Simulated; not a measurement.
Molecular dynamics of WH$_{3}$Cl$_{3}$O (part 1 of 5)

WH$_{3}$Cl$_{3}$O, computed with RKS PBE/def2-SVP.

It belongs to a series of runs on one base structure; here: dynamics from the highest image of the converged band. Figures and captions count atoms from 1; the log counts them from 0 in places.

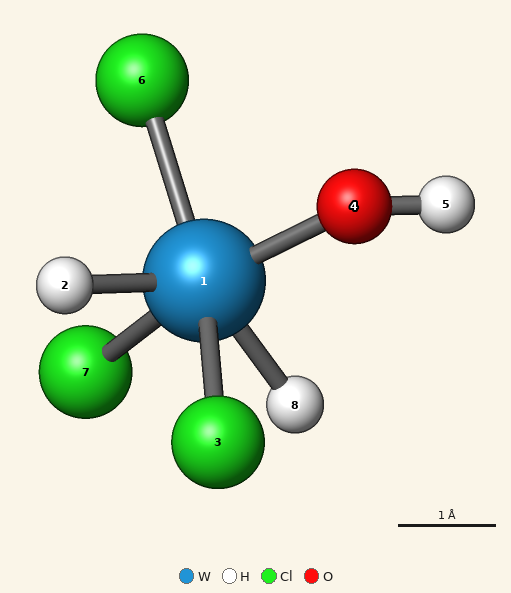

*The structure as given in the input (ball-and-stick view, seen at a tilt; atoms are numbered from 1 in the order of the input). Sticks mark near contacts.*

Bond lengths as drawn: Cl–W 2.30 to 2.38 Å, H–O 0.98 Å, H–W 1.69 Å and O–W 1.87 Å.

## The input
```yaml
crystal:
  periodic: [false, false, false]
  atoms:
    - { symbol: W, position_ang: [-0.105444, 0.039554, 0.190979] }
    - { symbol: H, position_ang: [0.24172, -0.447219, 1.776704] }
    - { symbol: Cl, position_ang: [2.187832, 0.445659, 0.683713] }
    - { symbol: O, position_ang: [-0.273252, 1.848817, -0.256837] }
    - { symbol: H, position_ang: [-0.311157, 2.381102, -1.072964] }
    - { symbol: Cl, position_ang: [-2.376975, -0.04752, 0.698705] }
    - { symbol: Cl, position_ang: [-0.247211, -2.206639, -0.286131] }
    - { symbol: H, position_ang: [0.801484, -0.186656, -1.22287] }
basis:
  gaussian: { orbitals: def2-SVP }
hamiltonian:
  xc: pbe
md:
  timestep: 0.5
  n_steps: 200
  ensemble: nve
  temperature: 300.0
  initial_velocities: maxwell_boltzmann
  seed: 11916
```

Run as:
```bash
dft run input.yaml --threads 4 --pin off --max-ram 5120MiB --backend cpu --events-out ev --progress --plain --runs-dir out
```

## What the program printed
```
Engine: dft, aarch64-unknown-linux-gnu
Functional definition: PBE
  parameter kappa = 0.804
  parameter beta = 0.06672455060314922
  exchange = pbe_x(kappa = kappa, mu = beta*pi^2/3)
  correlation = pbe_c(beta = beta)
1209 factors; their error is unknown
mean field evaluation 1: about -41457.0397 eV, gradient 5.7e1 eV
mean field evaluation 2: about -41304.1268 eV, gradient 2.3e2 eV
mean field evaluation 4: about -41461.3459 eV, gradient 2.9e1 eV
mean field evaluation 8: about -41463.3812 eV, gradient 6.6e-1 eV
mean field evaluation 16: about -41463.3120 eV, gradient 5.5e-3 eV
mean field -41463.31195658 eV, -1523.7486095621 hartree, gradient 4.1e-5 eV, S^2 0.000000; 0 other end points of the search recorded, 0 dependent functions left out
the calculation of the forces begins
reference -41463.31202419 eV, -1523.7486120468 hartree; 38, 38 occupied and 77, 77 virtual orbitals, 1209 factors
md step     0: t =     0.00 fs  T =   300.0 K  F+E_penalty+E_count = -41463.31195658 eV  E_kin = 0.232668 eV  conserved = -41463.07928858 eV  (34 SCF iters)
these checks for a lower state are left out or cut short: starts, cluster_reference, orbital_swaps, neighbouring_geometries, increment
1209 factors; their error is unknown
mean field -41463.30948876 eV, -1523.7485188714 hartree, gradient 1.5e-5 eV, S^2 0.000000; 0 other end points of the search recorded, 0 dependent functions left out
the calculation of the forces begins
reference -41463.30955635 eV, -1523.7485213553 hartree; 38, 38 occupied and 77, 77 virtual orbitals, 1209 factors
md step     1: t =     0.50 fs  T =   296.9 K  F+E_penalty+E_count = -41463.30948876 eV  E_kin = 0.230228 eV  conserved = -41463.07926030 eV  (36 SCF iters)
[... from here on the SCF iterations and repeated set-up lines of each step are left out, up to the last step ...]
md step     2: t =     1.00 fs  T =   287.8 K  F+E_penalty+E_count = -41463.30241205 eV  E_kin = 0.223225 eV  conserved = -41463.07918748 eV  (36 SCF iters)
md step     3: t =     1.50 fs  T =   274.4 K  F+E_penalty+E_count = -41463.29187442 eV  E_kin = 0.212786 eV  conserved = -41463.07908814 eV  (36 SCF iters)
md step     4: t =     2.00 fs  T =   258.5 K  F+E_penalty+E_count = -41463.27944499 eV  E_kin = 0.200461 eV  conserved = -41463.07898418 eV  (36 SCF iters)
md step     5: t =     2.50 fs  T =   242.2 K  F+E_penalty+E_count = -41463.26676879 eV  E_kin = 0.187874 eV  conserved = -41463.07889496 eV  (36 SCF iters)
md step     6: t =     3.00 fs  T =   227.5 K  F+E_penalty+E_count = -41463.25525635 eV  E_kin = 0.176423 eV  conserved = -41463.07883315 eV  (36 SCF iters)
md step     7: t =     3.50 fs  T =   215.4 K  F+E_penalty+E_count = -41463.24588072 eV  E_kin = 0.167079 eV  conserved = -41463.07880206 eV  (36 SCF iters)
md step     8: t =     4.00 fs  T =   206.7 K  F+E_penalty+E_count = -41463.23911839 eV  E_kin = 0.160321 eV  conserved = -41463.07879710 eV  (36 SCF iters)
md step     9: t =     4.50 fs  T =   201.4 K  F+E_penalty+E_count = -41463.23502231 eV  E_kin = 0.156214 eV  conserved = -41463.07880818 eV  (36 SCF iters)
md step    10: t =     5.00 fs  T =   199.3 K  F+E_penalty+E_count = -41463.23338075 eV  E_kin = 0.154556 eV  conserved = -41463.07882493 eV  (34 SCF iters)
md step    11: t =     5.50 fs  T =   199.9 K  F+E_penalty+E_count = -41463.23388142 eV  E_kin = 0.155039 eV  conserved = -41463.07884222 eV  (34 SCF iters)
md step    12: t =     6.00 fs  T =   202.9 K  F+E_penalty+E_count = -41463.23619618 eV  E_kin = 0.157333 eV  conserved = -41463.07886326 eV  (34 SCF iters)
md step    13: t =     6.50 fs  T =   207.6 K  F+E_penalty+E_count = -41463.23993880 eV  E_kin = 0.161041 eV  conserved = -41463.07889774 eV  (34 SCF iters)
md step    14: t =     7.00 fs  T =   213.5 K  F+E_penalty+E_count = -41463.24452669 eV  E_kin = 0.165572 eV  conserved = -41463.07895456 eV  (34 SCF iters)
md step    15: t =     7.50 fs  T =   219.2 K  F+E_penalty+E_count = -41463.24905695 eV  E_kin = 0.170024 eV  conserved = -41463.07903302 eV  (33 SCF iters)
md step    16: t =     8.00 fs  T =   223.3 K  F+E_penalty+E_count = -41463.25232765 eV  E_kin = 0.173209 eV  conserved = -41463.07911836 eV  (34 SCF iters)
md step    17: t =     8.50 fs  T =   224.2 K  F+E_penalty+E_count = -41463.25306503 eV  E_kin = 0.173879 eV  conserved = -41463.07918623 eV  (34 SCF iters)
md step    18: t =     9.00 fs  T =   220.6 K  F+E_penalty+E_count = -41463.25029315 eV  E_kin = 0.171080 eV  conserved = -41463.07921286 eV  (34 SCF iters)
md step    19: t =     9.50 fs  T =   212.1 K  F+E_penalty+E_count = -41463.24369367 eV  E_kin = 0.164509 eV  conserved = -41463.07918511 eV  (33 SCF iters)
md step    20: t =    10.00 fs  T =   199.5 K  F+E_penalty+E_count = -41463.23380249 eV  E_kin = 0.154697 eV  conserved = -41463.07910500 eV  (34 SCF iters)
md step    21: t =    10.50 fs  T =   184.4 K  F+E_penalty+E_count = -41463.22196577 eV  E_kin = 0.142976 eV  conserved = -41463.07898943 eV  (34 SCF iters)
md step    22: t =    11.00 fs  T =   169.2 K  F+E_penalty+E_count = -41463.21006680 eV  E_kin = 0.131202 eV  conserved = -41463.07886481 eV  (34 SCF iters)
md step    23: t =    11.50 fs  T =   156.5 K  F+E_penalty+E_count = -41463.20010646 eV  E_kin = 0.121347 eV  conserved = -41463.07875985 eV  (34 SCF iters)
md step    24: t =    12.00 fs  T =   148.3 K  F+E_penalty+E_count = -41463.19375201 eV  E_kin = 0.115054 eV  conserved = -41463.07869801 eV  (33 SCF iters)
md step    25: t =    12.50 fs  T =   146.1 K  F+E_penalty+E_count = -41463.19197354 eV  E_kin = 0.113283 eV  conserved = -41463.07869099 eV  (35 SCF iters)
md step    26: t =    13.00 fs  T =   149.7 K  F+E_penalty+E_count = -41463.19486626 eV  E_kin = 0.116130 eV  conserved = -41463.07873619 eV  (34 SCF iters)
md step    27: t =    13.50 fs  T =   158.4 K  F+E_penalty+E_count = -41463.20170121 eV  E_kin = 0.122884 eV  conserved = -41463.07881752 eV  (35 SCF iters)
md step    28: t =    14.00 fs  T =   170.5 K  F+E_penalty+E_count = -41463.21117609 eV  E_kin = 0.132263 eV  conserved = -41463.07891289 eV  (35 SCF iters)
md step    29: t =    14.50 fs  T =   184.1 K  F+E_penalty+E_count = -41463.22175699 eV  E_kin = 0.142754 eV  conserved = -41463.07900320 eV  (35 SCF iters)
md step    30: t =    15.00 fs  T =   197.1 K  F+E_penalty+E_count = -41463.23197428 eV  E_kin = 0.152896 eV  conserved = -41463.07907841 eV  (36 SCF iters)
md step    31: t =    15.50 fs  T =   208.2 K  F+E_penalty+E_count = -41463.24057988 eV  E_kin = 0.161442 eV  conserved = -41463.07913771 eV  (36 SCF iters)
md step    32: t =    16.00 fs  T =   215.8 K  F+E_penalty+E_count = -41463.24657175 eV  E_kin = 0.167389 eV  conserved = -41463.07918291 eV  (35 SCF iters)
md step    33: t =    16.50 fs  T =   219.2 K  F+E_penalty+E_count = -41463.24918132 eV  E_kin = 0.169971 eV  conserved = -41463.07921078 eV  (36 SCF iters)
md step    34: t =    17.00 fs  T =   217.5 K  F+E_penalty+E_count = -41463.24792571 eV  E_kin = 0.168713 eV  conserved = -41463.07921296 eV  (36 SCF iters)
md step    35: t =    17.50 fs  T =   210.9 K  F+E_penalty+E_count = -41463.24273786 eV  E_kin = 0.163557 eV  conserved = -41463.07918115 eV  (36 SCF iters)
md step    36: t =    18.00 fs  T =   199.8 K  F+E_penalty+E_count = -41463.23409490 eV  E_kin = 0.154981 eV  conserved = -41463.07911378 eV  (36 SCF iters)
md step    37: t =    18.50 fs  T =   185.7 K  F+E_penalty+E_count = -41463.22303836 eV  E_kin = 0.144018 eV  conserved = -41463.07902053 eV  (36 SCF iters)
md step    38: t =    19.00 fs  T =   170.3 K  F+E_penalty+E_count = -41463.21102822 eV  E_kin = 0.132109 eV  conserved = -41463.07891879 eV  (33 SCF iters)
md step    39: t =    19.50 fs  T =   155.8 K  F+E_penalty+E_count = -41463.19966626 eV  E_kin = 0.120837 eV  conserved = -41463.07882895 eV  (35 SCF iters)
md step    40: t =    20.00 fs  T =   143.9 K  F+E_penalty+E_count = -41463.19037340 eV  E_kin = 0.111606 eV  conserved = -41463.07876774 eV  (36 SCF iters)
md step    41: t =    20.50 fs  T =   135.9 K  F+E_penalty+E_count = -41463.18412096 eV  E_kin = 0.105377 eV  conserved = -41463.07874411 eV  (35 SCF iters)
md step    42: t =    21.00 fs  T =   132.2 K  F+E_penalty+E_count = -41463.18128591 eV  E_kin = 0.102528 eV  conserved = -41463.07875742 eV  (35 SCF iters)
md step    43: t =    21.50 fs  T =   132.6 K  F+E_penalty+E_count = -41463.18165946 eV  E_kin = 0.102861 eV  conserved = -41463.07879846 eV  (35 SCF iters)
md step    44: t =    22.00 fs  T =   136.3 K  F+E_penalty+E_count = -41463.18459229 eV  E_kin = 0.105739 eV  conserved = -41463.07885310 eV  (35 SCF iters)
md step    45: t =    22.50 fs  T =   142.2 K  F+E_penalty+E_count = -41463.18921823 eV  E_kin = 0.110310 eV  conserved = -41463.07890782 eV  (35 SCF iters)
md step    46: t =    23.00 fs  T =   149.2 K  F+E_penalty+E_count = -41463.19466762 eV  E_kin = 0.115712 eV  conserved = -41463.07895538 eV  (36 SCF iters)
md step    47: t =    23.50 fs  T =   156.3 K  F+E_penalty+E_count = -41463.20018259 eV  E_kin = 0.121185 eV  conserved = -41463.07899761 eV  (36 SCF iters)
md step    48: t =    24.00 fs  T =   162.5 K  F+E_penalty+E_count = -41463.20509419 eV  E_kin = 0.126052 eV  conserved = -41463.07904234 eV  (34 SCF iters)
md step    49: t =    24.50 fs  T =   167.1 K  F+E_penalty+E_count = -41463.20870915 eV  E_kin = 0.129614 eV  conserved = -41463.07909517 eV  (35 SCF iters)
md step    50: t =    25.00 fs  T =   169.0 K  F+E_penalty+E_count = -41463.21023133 eV  E_kin = 0.131080 eV  conserved = -41463.07915126 eV  (34 SCF iters)
md step    51: t =    25.50 fs  T =   167.2 K  F+E_penalty+E_count = -41463.20884099 eV  E_kin = 0.129648 eV  conserved = -41463.07919274 eV  (34 SCF iters)
md step    52: t =    26.00 fs  T =   160.9 K  F+E_penalty+E_count = -41463.20396201 eV  E_kin = 0.124764 eV  conserved = -41463.07919801 eV  (34 SCF iters)
md step    53: t =    26.50 fs  T =   150.1 K  F+E_penalty+E_count = -41463.19560011 eV  E_kin = 0.116450 eV  conserved = -41463.07914983 eV  (34 SCF iters)
md step    54: t =    27.00 fs  T =   136.1 K  F+E_penalty+E_count = -41463.18458448 eV  E_kin = 0.105535 eV  conserved = -41463.07904904 eV  (34 SCF iters)
md step    55: t =    27.50 fs  T =   120.7 K  F+E_penalty+E_count = -41463.17255267 eV  E_kin = 0.093638 eV  conserved = -41463.07891455 eV  (34 SCF iters)
md step    56: t =    28.00 fs  T =   106.9 K  F+E_penalty+E_count = -41463.16165297 eV  E_kin = 0.082875 eV  conserved = -41463.07877834 eV  (34 SCF iters)
md step    57: t =    28.50 fs  T =    97.2 K  F+E_penalty+E_count = -41463.15404449 eV  E_kin = 0.075369 eV  conserved = -41463.07867543 eV  (34 SCF iters)
md step    58: t =    29.00 fs  T =    93.8 K  F+E_penalty+E_count = -41463.15135195 eV  E_kin = 0.072719 eV  conserved = -41463.07863292 eV  (33 SCF iters)
md step    59: t =    29.50 fs  T =    97.5 K  F+E_penalty+E_count = -41463.15424549 eV  E_kin = 0.075584 eV  conserved = -41463.07866143 eV  (36 SCF iters)
md step    60: t =    30.00 fs  T =   107.7 K  F+E_penalty+E_count = -41463.16227689 eV  E_kin = 0.083525 eV  conserved = -41463.07875193 eV  (35 SCF iters)
md step    61: t =    30.50 fs  T =   122.7 K  F+E_penalty+E_count = -41463.17402234 eV  E_kin = 0.095144 eV  conserved = -41463.07887861 eV  (35 SCF iters)
md step    62: t =    31.00 fs  T =   139.9 K  F+E_penalty+E_count = -41463.18748392 eV  E_kin = 0.108476 eV  conserved = -41463.07900782 eV  (35 SCF iters)
md step    63: t =    31.50 fs  T =   156.7 K  F+E_penalty+E_count = -41463.20061029 eV  E_kin = 0.121500 eV  conserved = -41463.07911002 eV  (35 SCF iters)
md step    64: t =    32.00 fs  T =   171.0 K  F+E_penalty+E_count = -41463.21175353 eV  E_kin = 0.132584 eV  conserved = -41463.07916975 eV  (35 SCF iters)
md step    65: t =    32.50 fs  T =   181.4 K  F+E_penalty+E_count = -41463.21991100 eV  E_kin = 0.140722 eV  conserved = -41463.07918874 eV  (35 SCF iters)
md step    66: t =    33.00 fs  T =   187.6 K  F+E_penalty+E_count = -41463.22470774 eV  E_kin = 0.145528 eV  conserved = -41463.07918009 eV  (34 SCF iters)
md step    67: t =    33.50 fs  T =   189.6 K  F+E_penalty+E_count = -41463.22620669 eV  E_kin = 0.147049 eV  conserved = -41463.07915746 eV  (35 SCF iters)
md step    68: t =    34.00 fs  T =   187.7 K  F+E_penalty+E_count = -41463.22470900 eV  E_kin = 0.145583 eV  conserved = -41463.07912643 eV  (35 SCF iters)
md step    69: t =    34.50 fs  T =   182.6 K  F+E_penalty+E_count = -41463.22067155 eV  E_kin = 0.141588 eV  conserved = -41463.07908364 eV  (35 SCF iters)
md step    70: t =    35.00 fs  T =   175.0 K  F+E_penalty+E_count = -41463.21475208 eV  E_kin = 0.135728 eV  conserved = -41463.07902397 eV  (35 SCF iters)
md step    71: t =    35.50 fs  T =   166.2 K  F+E_penalty+E_count = -41463.20788404 eV  E_kin = 0.128936 eV  conserved = -41463.07894782 eV  (34 SCF iters)
md step    72: t =    36.00 fs  T =   157.8 K  F+E_penalty+E_count = -41463.20126746 eV  E_kin = 0.122403 eV  conserved = -41463.07886419 eV  (35 SCF iters)
md step    73: t =    36.50 fs  T =   151.4 K  F+E_penalty+E_count = -41463.19622403 eV  E_kin = 0.117435 eV  conserved = -41463.07878880 eV  (35 SCF iters)
md step    74: t =    37.00 fs  T =   148.6 K  F+E_penalty+E_count = -41463.19394826 eV  E_kin = 0.115210 eV  conserved = -41463.07873845 eV  (35 SCF iters)
md step    75: t =    37.50 fs  T =   150.2 K  F+E_penalty+E_count = -41463.19523968 eV  E_kin = 0.116514 eV  conserved = -41463.07872543 eV  (35 SCF iters)
md step    76: t =    38.00 fs  T =   156.7 K  F+E_penalty+E_count = -41463.20030521 eV  E_kin = 0.121551 eV  conserved = -41463.07875386 eV  (35 SCF iters)
md step    77: t =    38.50 fs  T =   167.5 K  F+E_penalty+E_count = -41463.20869295 eV  E_kin = 0.129875 eV  conserved = -41463.07881833 eV  (33 SCF iters)
md step    78: t =    39.00 fs  T =   181.1 K  F+E_penalty+E_count = -41463.21937866 eV  E_kin = 0.140474 eV  conserved = -41463.07890491 eV  (34 SCF iters)
md step    79: t =    39.50 fs  T =   196.0 K  F+E_penalty+E_count = -41463.23098485 eV  E_kin = 0.151988 eV  conserved = -41463.07899647 eV  (33 SCF iters)
md step    80: t =    40.00 fs  T =   210.2 K  F+E_penalty+E_count = -41463.24206468 eV  E_kin = 0.162989 eV  conserved = -41463.07907546 eV  (34 SCF iters)
md step    81: t =    40.50 fs  T =   222.1 K  F+E_penalty+E_count = -41463.25137095 eV  E_kin = 0.172239 eV  conserved = -41463.07913207 eV  (34 SCF iters)
md step    82: t =    41.00 fs  T =   230.6 K  F+E_penalty+E_count = -41463.25801619 eV  E_kin = 0.178851 eV  conserved = -41463.07916507 eV  (35 SCF iters)
md step    83: t =    41.50 fs  T =   235.1 K  F+E_penalty+E_count = -41463.26149576 eV  E_kin = 0.182316 eV  conserved = -41463.07917987 eV  (35 SCF iters)
md step    84: t =    42.00 fs  T =   235.2 K  F+E_penalty+E_count = -41463.26161509 eV  E_kin = 0.182435 eV  conserved = -41463.07918027 eV  (34 SCF iters)
md step    85: t =    42.50 fs  T =   231.1 K  F+E_penalty+E_count = -41463.25843052 eV  E_kin = 0.179267 eV  conserved = -41463.07916336 eV  (34 SCF iters)
md step    86: t =    43.00 fs  T =   223.3 K  F+E_penalty+E_count = -41463.25228803 eV  E_kin = 0.173167 eV  conserved = -41463.07912067 eV  (35 SCF iters)
md step    87: t =    43.50 fs  T =   212.6 K  F+E_penalty+E_count = -41463.24394762 eV  E_kin = 0.164903 eV  conserved = -41463.07904480 eV  (34 SCF iters)
md step    88: t =    44.00 fs  T =   200.8 K  F+E_penalty+E_count = -41463.23468216 eV  E_kin = 0.155743 eV  conserved = -41463.07893940 eV  (34 SCF iters)
md step    89: t =    44.50 fs  T =   190.0 K  F+E_penalty+E_count = -41463.22621034 eV  E_kin = 0.147388 eV  conserved = -41463.07882279 eV  (34 SCF iters)
md step    90: t =    45.00 fs  T =   182.7 K  F+E_penalty+E_count = -41463.22040731 eV  E_kin = 0.141683 eV  conserved = -41463.07872381 eV  (34 SCF iters)
md step    91: t =    45.50 fs  T =   180.8 K  F+E_penalty+E_count = -41463.21885765 eV  E_kin = 0.140186 eV  conserved = -41463.07867126 eV  (34 SCF iters)
md step    92: t =    46.00 fs  T =   185.3 K  F+E_penalty+E_count = -41463.22240737 eV  E_kin = 0.143724 eV  conserved = -41463.07868320 eV  (34 SCF iters)
md step    93: t =    46.50 fs  T =   196.1 K  F+E_penalty+E_count = -41463.23088051 eV  E_kin = 0.152120 eV  conserved = -41463.07876013 eV  (36 SCF iters)
md step    94: t =    47.00 fs  T =   211.7 K  F+E_penalty+E_count = -41463.24306581 eV  E_kin = 0.164181 eV  conserved = -41463.07888463 eV  (36 SCF iters)
md step    95: t =    47.50 fs  T =   229.5 K  F+E_penalty+E_count = -41463.25698318 eV  E_kin = 0.177957 eV  conserved = -41463.07902666 eV  (35 SCF iters)
md step    96: t =    48.00 fs  T =   246.5 K  F+E_penalty+E_count = -41463.27035082 eV  E_kin = 0.191198 eV  conserved = -41463.07915236 eV  (36 SCF iters)
md step    97: t =    48.50 fs  T =   260.3 K  F+E_penalty+E_count = -41463.28111619 eV  E_kin = 0.201882 eV  conserved = -41463.07923385 eV  (33 SCF iters)
md step    98: t =    49.00 fs  T =   269.0 K  F+E_penalty+E_count = -41463.28789810 eV  E_kin = 0.208641 eV  conserved = -41463.07925699 eV  (36 SCF iters)
md step    99: t =    49.50 fs  T =   272.0 K  F+E_penalty+E_count = -41463.29021600 eV  E_kin = 0.210990 eV  conserved = -41463.07922580 eV  (35 SCF iters)
md step   100: t =    50.00 fs  T =   269.9 K  F+E_penalty+E_count = -41463.28844670 eV  E_kin = 0.209288 eV  conserved = -41463.07915867 eV  (36 SCF iters)
md step   101: t =    50.50 fs  T =   263.6 K  F+E_penalty+E_count = -41463.28355335 eV  E_kin = 0.204474 eV  conserved = -41463.07907976 eV  (36 SCF iters)
md step   102: t =    51.00 fs  T =   254.9 K  F+E_penalty+E_count = -41463.27671783 eV  E_kin = 0.197709 eV  conserved = -41463.07900870 eV  (35 SCF iters)
md step   103: t =    51.50 fs  T =   245.1 K  F+E_penalty+E_count = -41463.26903936 eV  E_kin = 0.190086 eV  conserved = -41463.07895374 eV  (35 SCF iters)
md step   104: t =    52.00 fs  T =   235.3 K  F+E_penalty+E_count = -41463.26140496 eV  E_kin = 0.182494 eV  conserved = -41463.07891141 eV  (36 SCF iters)
md step   105: t =    52.50 fs  T =   226.5 K  F+E_penalty+E_count = -41463.25452740 eV  E_kin = 0.175653 eV  conserved = -41463.07887404 eV  (36 SCF iters)
md step   106: t =    53.00 fs  T =   219.5 K  F+E_penalty+E_count = -41463.24904820 eV  E_kin = 0.170210 eV  conserved = -41463.07883789 eV  (36 SCF iters)
md step   107: t =    53.50 fs  T =   215.0 K  F+E_penalty+E_count = -41463.24558935 eV  E_kin = 0.166783 eV  conserved = -41463.07880585 eV  (36 SCF iters)
md step   108: t =    54.00 fs  T =   213.9 K  F+E_penalty+E_count = -41463.24469862 eV  E_kin = 0.165912 eV  conserved = -41463.07878699 eV  (36 SCF iters)
md step   109: t =    54.50 fs  T =   216.5 K  F+E_penalty+E_count = -41463.24670347 eV  E_kin = 0.167911 eV  conserved = -41463.07879210 eV  (35 SCF iters)
md step   110: t =    55.00 fs  T =   222.7 K  F+E_penalty+E_count = -41463.25154134 eV  E_kin = 0.172713 eV  conserved = -41463.07882844 eV  (35 SCF iters)
md step   111: t =    55.50 fs  T =   231.8 K  F+E_penalty+E_count = -41463.25864421 eV  E_kin = 0.179748 eV  conserved = -41463.07889657 eV  (35 SCF iters)
```

The PBE/def2-SVP dynamics run behind this (8 atoms in its input) took 4.4 min (wall time) on 4 threads of Arm Neoverse V2, with a peak memory of 0.17 GiB. The host was shared, so the time is rough. The program was a development build.
